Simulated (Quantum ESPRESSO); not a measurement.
# B K ELNES/XANES of YBRh3 (Pm-3m) from DFT, part 2 of 3

Aim: the near-edge shape at the B K edge of YBRh3 (Pm-3m), and what the core hole does to it.

Quantum ESPRESSO 7.5; X-ray absorption near-edge structure, plane-wave PAW LDA, one-electron final states by a Lanczos continued fraction.

So far. Step 2 (Ground state of the crystal): The mesh shows no gap, so the system is treated as a metal and the core electron is put at the Fermi level (neutral cell). Step 3 (Spectrum without a core hole, B atom 5): Main maxima below 24 eV (height): 1.7 eV (1.03), 4.0 eV (1.47), 5.2 eV (1.12), 8.3 eV (2.13), 14.7 eV (1.30), 17.0 eV (1.25) and 19.8 eV (1.32). A K edge sees empty p states on the absorber.

## Step 6: The atom with a core hole

Level of this step: all-electron atom with a core hole and its PAW potential, LDA, scalar-relativistic (Quantum ESPRESSO).

The final state has one core electron fewer, so a PAW data set is made for an atom with that hole.

The input, B.lda-n-kjpaw-1sch.ld1.in:

```
&input
   title='B', zed=5., rel=1, iswitch=3, dft='PZ',
   config='1s1 2s2 2p1'
/
&inputp
   file_pseudopw='B.lda-n-kjpaw-1sch.UPF', author='',
   lpaw=.true.,
   pseudotype=3,
   lloc=-1,
   rcloc=1.2,
   which_augfun='PSQ',
   rmatch_augfun_nc=.true.,
   nlcc=.true.,
   new_core_ps=.true.,
   rcore=0.9,
   tm=.true.,
   zval=4,
   lgipaw_reconstruction=.true., use_paw_as_gipaw=.true.
/
4
2S  1  0  2.00  0.00  1.00  1.20  0.0
2S  1  0  0.00  3.00  1.00  1.20  0.0
2P  2  1  1.00  0.00  1.00  1.40  0.0
2P  2  1  0.00  1.50  1.00  1.40  0.0
```

The run is started by

```
$ ld1.x < B.lda-n-kjpaw-1sch.ld1.in > B.lda-n-kjpaw-1sch.ld1.out
```

Output:

```text
     [... banner and references ...]
PAW data will be used for GIPAW calculation
     --------------------------- All-electron run ----------------------------

     B
     scalar relativistic calculation

     atomic number is  5.00
     dft =PZ   lsd =0 sic =0 latt =0  beta=0.20 tr2=1.0E-14
     Exchange-correlation= PZ
                           (   1   1   0   0   0   0   0)
     mesh =1059 r(mesh) = 101.04461 a.u. xmin = -7.00 dx = 0.01250
     1 Ry =  13.60569312 eV, c = 137.03599908

     n l     nl                  e(Ry)          e(Ha)          e(eV)
     1 0     1S 1( 1.00)       -17.0535        -8.5268      -232.0250
     2 0     2S 1( 2.00)        -1.7293        -0.8647       -23.5289
     2 1     2P 1( 1.00)        -1.3076        -0.6538       -17.7905

     final scf error:  4.4E-15 reached in  26 iterations

     Etot =     -33.644647 Ry,     -16.822323 Ha,    -457.758739 eV

     Ekin =      33.384661 Ry,      16.692330 Ha,     454.221450 eV
     Encl =     -75.747312 Ry,     -37.873656 Ha,   -1030.594678 eV
     Eh   =      13.238966 Ry,       6.619483 Ha,     180.125302 eV
     Exc  =      -4.520961 Ry,      -2.260481 Ha,     -61.510813 eV

     normalization and overlap integrals

     s(1S/1S) =  1.000000  <r> =   0.3121  <r2> =    0.1312  r(max) =   0.2051
     s(1S/2S) = -0.000100
     s(2S/2S) =  1.000000  <r> =   1.5801  <r2> =    2.9664  r(max) =   1.2720
     s(2P/2P) =  1.000000  <r> =   1.4946  <r2> =    2.7870  r(max) =   1.1086

     ------------------------ End of All-electron run ------------------------

     --------------------- Generating PAW atomic setup --------------------

      Generating local potential from pseudized AE potential:
      Matching radius rcloc =   1.2000

[...]
(   1   1   0   0   0   0   0)
     mesh =1059 r(mesh) = 101.04461 a.u. xmin = -7.00 dx = 0.01250
     1 Ry =  13.60569312 eV, c = 137.03599908

     n l     nl                  e(Ry)          e(Ha)          e(eV)
[...]
final scf error:  4.4E-15 reached in  26 iterations

     Etot =     -33.644647 Ry,     -16.822323 Ha,    -457.758739 eV

     Ekin =      33.384661 Ry,      16.692330 Ha,     454.221450 eV
     Encl =     -75.747312 Ry,     -37.873656 Ha,   -1030.594678 eV
     Eh   =      13.238966 Ry,       6.619483 Ha,     180.125302 eV
     Exc  =      -4.520961 Ry,      -2.260481 Ha,     -61.510813 eV

     normalization and overlap integrals

     s(1S/1S) =  1.000000  <r> =   0.3121  <r2> =    0.1312  r(max) =   0.2051
     s(1S/2S) = -0.000100
     s(2S/2S) =  1.000000  <r> =   1.5801  <r2> =    2.9664  r(max) =   1.2720
     s(2P/2P) =  1.000000  <r> =   1.4946  <r2> =    2.7870  r(max) =   1.1086

     ------------------------ End of All-electron run ------------------------

     ---------------------- Testing the pseudopotential ----------------------

     B
     scalar relativistic calculation

     atomic number is  5.00   valence charge is  4.00
     dft = SLA  PZ   NOGX NOGC   lsd =0 sic =0 latt =0  beta=0.20 tr2=1.0E-14
     mesh =1059 r(mesh) = 101.04461 xmin = -7.00 dx = 0.01250

     n l     nl             e AE (Ry)        e PS (Ry)    De AE-PS (Ry)
     1 0     2S   1( 2.00)       -1.72934       -1.72935        0.00001
     2 1     2P   1( 1.00)       -1.30758       -1.30759        0.00001

     eps = 4.6E-15  iter =  3

     Etot =     -33.644647 Ry,     -16.822323 Ha,    -457.758739 eV
     Etotps =   -11.680804 Ry,      -5.840402 Ha,    -158.925428 eV

     Ekin =       9.799723 Ry,       4.899861 Ha,     133.332021 eV
     Encl =     -22.224941 Ry,     -11.112471 Ha,    -302.385734 eV
     Ehrt =       5.265375 Ry,       2.632687 Ha,      71.639073 eV
     Ecxc =      -4.520960 Ry,      -2.260480 Ha,     -61.510788 eV
     (Ecc =      -0.176193 Ry,      -0.088096 Ha,      -2.397224 eV)

     ---------------------- End of pseudopotential test ----------------------
```

Run time: 0.75 s. Hardware: 1 MPI rank of Intel Xeon Platinum 8375C at 2.90GHz (Ice Lake), shared host; peak memory 0.12 GiB.

## Step 7: Supercell with XCH, B atom 5

The holes are 5.9 Å apart. The excited electron is kept in the cell, where it fills the lowest empty states and screens the hole.

The input, scf.in:

```
&control
   calculation='scf', prefix='x', pseudo_dir='../pp', outdir='tmp', tprnfor=.true.
/
&system
   ibrav=0, nat=10, ntyp=4, nbnd=81
   ecutwfc=57, ecutrho=400
   occupations='smearing', smearing='mv', degauss=0.015
/
&electrons
   conv_thr=1.0e-07, electron_maxstep=120
   mixing_beta=0.5
/
ATOMIC_SPECIES
Rh 1.0 Rh.lda-spn-kjpaw.UPF
Y 1.0 Y.lda-spn-kjpaw.UPF
B0 1.0 B.lda-n-kjpaw-1sch.UPF
B 1.0 B.lda-n-kjpaw.UPF
CELL_PARAMETERS angstrom
  4.16410000 0.00000000 4.16410000
  0.00000000 4.16410000 4.16410000
  -4.16410000 0.00000000 4.16410000
ATOMIC_POSITIONS crystal
Rh   0.00000000 0.50000000 0.50000000
Rh   0.50000000 0.50000000 0.00000000
Rh   0.50000000 0.00000000 0.00000000
Rh   0.00000000 0.00000000 0.50000000
Rh   0.00000000 0.50000000 0.00000000
Rh   0.50000000 0.50000000 0.50000000
Y    0.00000000 0.00000000 0.00000000
Y    0.50000000 0.00000000 0.50000000
B0   0.25000000 0.50000000 0.75000000
B    0.75000000 0.50000000 0.25000000
K_POINTS automatic
6 6 6 0 0 0
```

The run is started by

```
$ OMP_NUM_THREADS=1 mpirun --oversubscribe --bind-to none -np 4 pw.x -nk 4 -in scf.in > scf.out
```

Output:

```text
     [... banner and references ...]
[banner, memory and clock lines left out]
using ibrav=0 with symmetry is DISCOURAGED, use correct ibrav instead

     G-vector sticks info

     bravais-lattice index     =            0
     lattice parameter (alat)  =      11.1285  a.u.
     unit-cell volume          =     974.5184 (a.u.)^3
     number of atoms/cell      =           10
     number of atomic types    =            4
     number of electrons       =       131.00
     number of Kohn-Sham states=           81
     kinetic-energy cutoff     =      57.0000  Ry
     charge density cutoff     =     400.0000  Ry
     scf convergence threshold =      1.0E-07
     mixing beta               =       0.5000
     number of iterations used =            8  plain     mixing
     Exchange-correlation= SLA  PZ   NOGX NOGC
                           (   1   1   0   0   0   0   0)

     celldm(1)=  11.128459  celldm(2)=   0.000000  celldm(3)=   0.000000
     celldm(4)=   0.000000  celldm(5)=   0.000000  celldm(6)=   0.000000

     crystal axes: (cart. coord. in units of alat)
               a(1) = (   0.707107   0.000000   0.707107 )
               a(2) = (   0.000000   0.707107   0.707107 )
               a(3) = (  -0.707107   0.000000   0.707107 )

     reciprocal axes: (cart. coord. in units 2 pi/alat)
               b(1) = (  0.707107 -0.707107  0.707107 )
               b(2) = (  0.000000  1.414214 -0.000000 )
               b(3) = ( -0.707107 -0.707107  0.707107 )

     PseudoPot. #1 for Rh:     Pseudo is Projector augmented-wave + core cor, Zval = 17.0

     ../pp/Y.lda-spn-kjpaw.UPF
     Pseudo is Projector augmented-wave + core cor, Zval = 11.0
[...]
iteration # 10     ecut=    57.00 Ry     beta= 0.50
     Davidson diagonalization with overlap
     ethr =  3.05E-10,  avg # of iterations =  2.2

     End of self-consistent calculation

          k = 0.0000 0.0000 0.0000 (  7119 PWs)   bands (ev):

   -60.2749 -60.2503 -60.2503 -60.2503 -60.2381 -60.2381 -28.7662 -28.5941
   -28.5941 -28.5941 -28.4733 -28.4733 -28.1482 -28.1482 -28.1482 -28.0536
   -28.0536 -28.0536 -28.0432 -28.0432 -28.0432 -27.9736 -27.9736 -27.9736
[...]
18.0285  18.0285  18.0537  19.2824  19.2824  19.2824  19.8512  19.8512
    19.8512  21.5131  21.5131  23.3846  23.3846  23.8009  23.8009  23.8009
    24.2365

     [... bands of 15 further k-points ...]

     the Fermi energy is    17.8631 ev

!    total energy              =   -3340.24907688 Ry
     total all-electron energy =    -70969.159891 Ry
     estimated scf accuracy    <       0.00000004 Ry
     smearing contrib. (-TS)   =       0.00107438 Ry
     internal energy E=F+TS    =   -3340.25015126 Ry

     The total energy is F=E-TS. E is the sum of the following terms:
     one-electron contribution =    -445.83296122 Ry
     hartree contribution      =     311.26327705 Ry
     xc contribution           =    -219.44850945 Ry
     ewald contribution        =   -1168.66618182 Ry
     one-center paw contrib.   =   -1817.56577583 Ry

     convergence has been achieved in  10 iterations

     Forces acting on atoms (cartesian axes, Ry/au):

     atom    1 type  1   force =     0.00000000    0.00000000    0.02402077
     atom    2 type  1   force =    -0.00000000   -0.00000000   -0.02402077
     atom    3 type  1   force =     0.00000000    0.02402077    0.00000000
[...]
atom    9 type  3   force =     0.00000000    0.00000000    0.00000000
     atom   10 type  4   force =     0.00000000    0.00000000   -0.00000000

     Total force =     0.058839     Total SCF correction =     0.002372

     XML data file, charge density, pseudopotentials, collected wavefunctions
```

The job ended after 46 s (4 MPI ranks; peak memory 0.3 GiB).

Energy with the hole: -965584.611 eV, cores included.

## Step 8: Spectrum with XCH, B atom 5

The Lanczos recursion gives the spectrum without computing empty bands; each polarisation needs a run of its own on the full k mesh. xe0 is set between filled and empty states, and states below it are cut, here at the Fermi level, which holds the excited electron. The file of filecore holds the core orbital, taken from the hole-free data set.

The input, xspectra.in:

```
&input_xspectra
   calculation='xanes_dipole', edge='K'
   prefix='x', outdir='tmp', xiabs=3, xe0=17.8631
   xonly_plot=.false., x_save_file='xanes.sav'
   xniter=3000, xcheck_conv=20, xerror=0.005
   xcoordcrys=.false., xepsilon(1)=1, xepsilon(2)=0, xepsilon(3)=0
/
&plot
   xnepoint=413, xemin=-10, xemax=45, terminator=.true., cut_occ_states=.true.
   xgamma=0.4
/
&pseudos
   filecore='../B.wfc'
/
&cut_occ
   cut_desmooth=0.1, cut_stepl=0.05, cut_stepu=0.05, cut_ierror=1e-5
/
7 7 7 0 0 0
```

The run is started by

```
$ OMP_NUM_THREADS=1 mpirun --oversubscribe --bind-to none -np 4 xspectra.x -nk 4 -in xspectra.in > xspectra.out
```

Output:

```text
     [... banner and references ...]
Reading input_file

     calculation: xanes_dipole

     xepsilon  [cartesian coordinates]:   1.000000   0.000000   0.000000

     xonly_plot: FALSE
        => complete calculation: Lanczos + spectrum plot

     filecore (core-wavefunction file): ../B.wfc

     main plot parameters:
        cut_occ_states: TRUE
        gamma_mode:  constant
        -> using xgamma [eV]:  0.40
        xemin [eV]: -10.00
        xemax [eV]:  45.00
        xnepoint:  413
        xe0 [eV]:  17.863100 (energy zero read in input file)

     WARNING: variable ef_r is obsolete

                      Reading SCF save directory: x.save

     tmp/x.save/

     Exchange-correlation= PZ
                           (   1   1   0   0   0   0   0)

     G-vector sticks info

                           Getting the Fermi energy

     From SCF save directory:
        ehomo [eV]:   18.0537 (highest occupied level)
        elumo [eV]:   18.3433 (lowest occupied level)
        ef    [eV]:   18.0537

     -> ef (in eV) will be written in x_save_file

                           Energy zero of the spectrum

     -> ef will NOT be used as energy zero of the spectrum
       (because xe0 read in input file)

     G-vector sticks info

     bravais-lattice index     =            0
     lattice parameter (alat)  =      11.1285  a.u.
     unit-cell volume          =     974.5184 (a.u.)^3
     number of atoms/cell      =           10
     number of atomic types    =            4
     number of electrons       =       131.00
     number of Kohn-Sham states=           81
     kinetic-energy cutoff     =      57.0000  Ry
     charge density cutoff     =     400.0000  Ry
     Exchange-correlation= PZ
                           (   1   1   0   0   0   0   0)

     celldm(1)=  11.128459  celldm(2)=   0.000000  celldm(3)=   0.000000
     celldm(4)=   0.000000  celldm(5)=   0.000000  celldm(6)=   0.000000

     crystal axes: (cart. coord. in units of alat)
               a(1) = (   0.707107   0.000000   0.707107 )
               a(2) = (   0.000000   0.707107   0.707107 )
               a(3) = (  -0.707107   0.000000   0.707107 )

     reciprocal axes: (cart. coord. in units 2 pi/alat)
               b(1) = (  0.707107 -0.707107  0.707107 )
               b(2) = (  0.000000  1.414214 -0.000000 )
               b(3) = ( -0.707107 -0.707107  0.707107 )

     PseudoPot. #1 for Rh:     Pseudo is Projector augmented-wave + core cor, Zval = 17.0

     ../pp/Y.lda-spn-kjpaw.UPF
     Pseudo is Projector augmented-wave + core cor, Zval = 11.0
     Shape of augmentation charge: PSQ
     Using radial grid of 1223 points,  6 beta functions with:
                l(1) =   0
                l(2) =   0
                l(3) =   1
                l(4) =   1
                l(5) =   2
[...]
Q(r) pseudized with 0 coefficients

     ../pp/B.lda-n-kjpaw-1sch.UPF
     Pseudo is Projector augmented-wave + core cor, Zval =  4.0
     Shape of augmentation charge: PSQ
     Using radial grid of 1059 points,  4 beta functions with:
[...]
Q(r) pseudized with 0 coefficients

     ../pp/B.lda-n-kjpaw.UPF
     Pseudo is Projector augmented-wave + core cor, Zval =  3.0
     Shape of augmentation charge: PSQ
     Using radial grid of 1059 points,  4 beta functions with:
[...]
l(2) =   0
                l(3) =   1
                l(4) =   1
     Q(r) pseudized with 0 coefficients

     atomic species   valence    mass     pseudopotential
     Rh               17.00     1.00000     Rh( 1.00)
     Y                11.00     1.00000     Y ( 1.00)
     B0                4.00     1.00000     B ( 1.00)
     B                 3.00     1.00000     B ( 1.00)

     48 Sym. Ops., with inversion, found

   Cartesian axes

     site n.     atom                  positions (alat units)
         1        Rh     tau(   1) = (  -0.3535534   0.3535534   0.7071068  )
         2        Rh     tau(   2) = (   0.3535534   0.3535534   0.7071068  )
[...]
6        Rh     tau(   6) = (   0.0000000   0.3535534   1.0606602  )
         7        Y      tau(   7) = (   0.0000000   0.0000000   0.0000000  )
         8        Y      tau(   8) = (   0.0000000   0.0000000   0.7071068  )
         9        B0     tau(   9) = (  -0.3535534   0.3535534   1.0606602  )
        10        B      tau(  10) = (   0.3535534   0.3535534   1.0606602  )

     number of k points=   343  Marzari-Vanderbilt smearing, width (Ry)=  0.0150

     Number of k-points >= 100: set verbosity='high' to print them.

     Dense  grid:   131883 G-vectors     FFT dimensions: (  72,  72,  72)

     Smooth grid:    56833 G-vectors     FFT dimensions: (  54,  54,  54)

     The potential is recalculated from file :
     tmp/x.save/charge-density

     Starting wfcs are   94 atomic wfcs
     Checking if some PAW data can be deallocated...

               Reading core wavefunction file for the absorbing atom

     ../B.wfc successfully read

                              Attributing the PAW radii
                     for the absorbing atom [units: Bohr radius]

        PAW proj 1: r_paw(l= 0)= 1.80  (1.5*r_cut)
        PAW proj 2: r_paw(l= 0)= 1.80  (1.5*r_cut)
        PAW proj 3: r_paw(l= 1)= 2.10  (1.5*r_cut)
        PAW proj 4: r_paw(l= 1)= 2.10  (1.5*r_cut)

        NB: The calculation will not necessary use all these r_paw values.
            - For a edge in the electric-dipole approximation,
              only the r_paw(l=1) values are used.
            - For a K edge in the electric-quadrupole approximation,
              only the r_paw(l=2) values are used.

            - For a L2 or L3 edge in the electric-quadrupole approximation,

              all projectors (s, p and d) are used.

                          Starting XANES calculation
                     in the electric dipole approximation

     Method of calculation based on the Lanczos recursion algorithm
        - STEP 1: Construction of a kpoint-dependent Lanczos basis,
          in which the Hamiltonian is tridiagonal (each 'iter'
          corresponds to the calculation of one more Lanczos vector)
        - STEP 2: Calculation of the cross-section as a continued fraction
          averaged over the k-points.

     ... Begin STEP 1 ...

        Radial transition matrix element(s) used in the calculation of the
        initial vector of the Lanczos basis (|tilde{phi}_abs> normalized)
        | For PAW proj. (l=1) #1: radial matrix element =   0.300745362
        | For PAW proj. (l=1) #2: radial matrix element =   0.371558985

NB: the    86 k-point are not all listed below because npool=  4
        |-------------------------------------------------------------
        ! k-point #     1:  ( 0.0000,  0.0000,  0.0000),  0.0058,   1
        |-------------------------------------------------------------
 okvan= T
        |   Norm of the initial Lanczos vector: 0.20578227E+00
        |   Estimated error at iter     20:   1.00554773
        |   Estimated error at iter     40:   0.63511444
        |   Estimated error at iter     60:   0.86123846
        |   Estimated error at iter     80:   0.18197874
        |   Estimated error at iter    100:   0.00828975
        !   => CONVERGED at iter    120 with error=  0.00089319
        |-------------------------------------------------------------
        ! k-point #     2:  (-0.1010, -0.1010,  0.1010),  0.0058,   1
        |-------------------------------------------------------------
 okvan= T
        |   Norm of the initial Lanczos vector: 0.20578189E+00
[...]
!   => CONVERGED at iter    400 with error=  0.00421829
        |-------------------------------------------------------------
     [... 83 further k-points ...]
        ! k-point #    86:  ( 0.0000,  0.8081,  0.2020),  0.0058,   1
        |-------------------------------------------------------------
 okvan= T
        |   Norm of the initial Lanczos vector: 0.20578199E+00
[...]
|   Estimated error at iter    320:   0.02101570
        |   Estimated error at iter    340:   0.00860485
        |   Estimated error at iter    360:   0.01007596
        !   => CONVERGED at iter    380 with error=  0.00220744

     Results of STEP 1 successfully written in x_save_file
     x_save_file name:
     ->  xanes.sav
     x_save_file version:  2

     ... End STEP 1 ...

     ... Begin STEP 2 ...

     The spectrum is calculated using the following parameters:
        xe0 [eV]:   17.8631
        the occupied states are elimintate from the spectrum
        xemin [eV]: -10.00
        xemax [eV]:  45.00
        xnepoint:  413
        constant broadening parameter [eV]:    0.400
        Core level energy [eV]:  -188.0
         (from electron binding energy of neutral atoms in X-ray data booklet)

     Cross-section successfully written in xanes.dat

     ... End STEP 2 ...

                                END JOB XSpectra
```

Elapsed: 6 min, on 4 MPI ranks; peak memory 0.2 GiB; 24 min of CPU time.

The B K spectrum, B atom 5, excited-electron core hole (neutral cell) (energy from the energy zero of the input (xe0, at the border of filled and empty states); intensity scaled to a mean of 1 over the first 20 eV; the points at xe0, where the cut of filled states can leave a spike, are interpolated):

```
E (eV)  intensity
  -2.0       0.07
  -0.5       0.19
   1.0       1.76
   2.5       1.29
   4.0       1.57
   5.5       0.90
   7.0       1.50
   8.5       0.86
  10.0       0.50
  11.5       0.63
  13.0       0.98
  14.5       1.05
  16.0       0.80
  17.5       0.71
  19.0       0.86
  20.5       0.42
  22.0       0.32
  23.5       0.51
  25.0       0.60
  26.5       0.63
  28.0       0.52
  29.5       0.51
  31.0       0.46
```

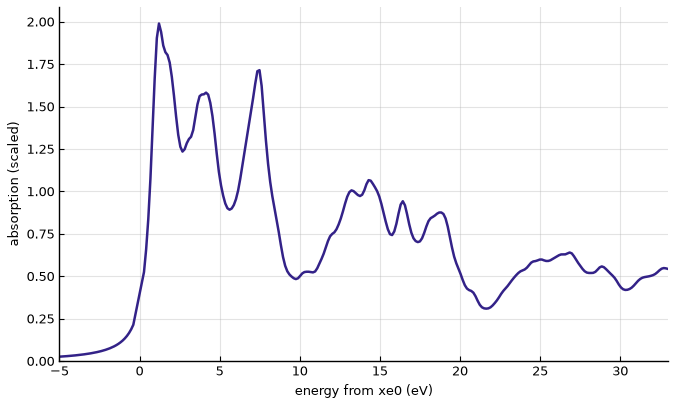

The B K edge, B atom 5, excited-electron core hole (neutral cell): main maxima at 1.2, 4.2 and 7.5 eV.

Main maxima below 24 eV (height): 1.2 eV (1.99), 4.2 eV (1.58), 7.5 eV (1.71), 14.3 eV (1.07), 16.4 eV (0.94) and 18.8 eV (0.88). 

The total-energy difference is 190.67 eV. One term is added: -5.56 eV, since the hole is spin-paired here and a spin-polarised one costs that much less in the free atom (computed apart). The photon energy is then 185.11 eV. The functional leaves an error in such absolute values: in the free atom LDA prices this hole 2.2 eV below PBE (computed apart), and PBE is itself good to a few eV.

(Continued in part 3 of 3.)

[Banner, clock and machine lines of the logs are left out without a mark of their own.]

[Logs are printed without paths, hosts, clocks, repeated set-up lines and the standing remarks that a program may print on its own settings, such as how far it seeks lower states.]

[Hosts, paths, dates, database ids (printed as entryN), source tags and the programs' standing remarks are cut or masked in the printed files.]

[Lists of maxima count a maximum above −3 eV only where it reaches 4 % of the highest in the window and stands out from its surroundings by 2 % of it (1.5 % where it reaches 55 %); shoulders and weaker maxima are passed over, and of the rest the first, up to two pre-edge ones and the few strongest are named.]
